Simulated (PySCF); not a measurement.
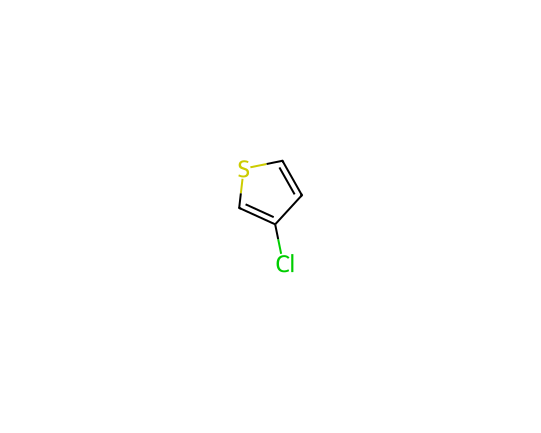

Structural formula above. Computed geometry: PBE0-D3(BJ)/def2-SVP optimisation. No frequency run is at hand to confirm it as a minimum.

Describe the 3D structure.

The molecule is C₄H₃ClS. Its SMILES string is `Clc1ccsc1`. Independent rings (smallest set): 1 of 5 members, 1 of them aromatic. Among its groups: C–Cl bond. The point group is Cs. All atoms lie on one plane. Coordination: 4 C trigonal planar; 1 S bent.

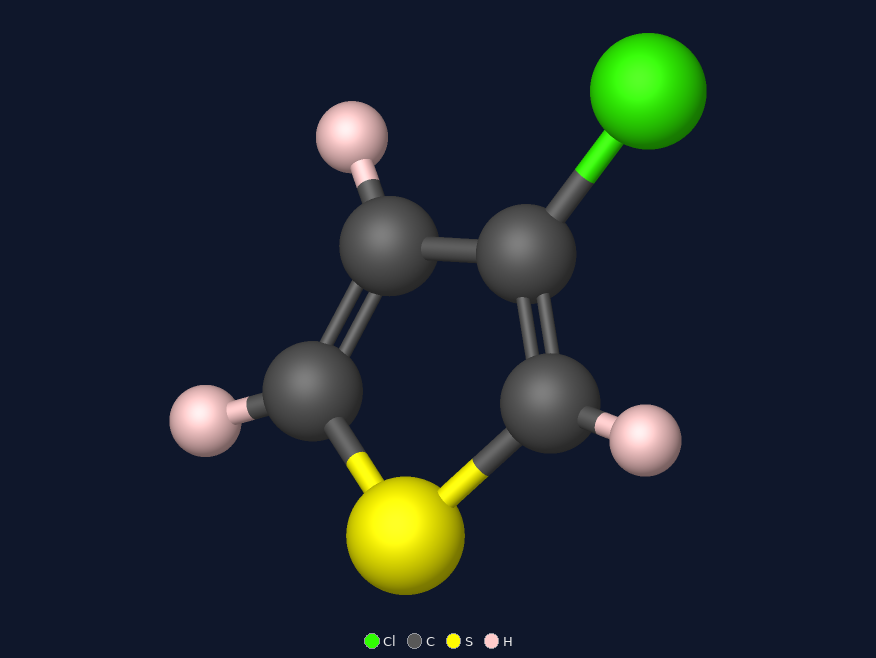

Timing: the PBE0-D3(BJ)/def2-SVP geometry optimisation behind this (9 atoms in its input) needed 31 s on one thread (processor not recorded).
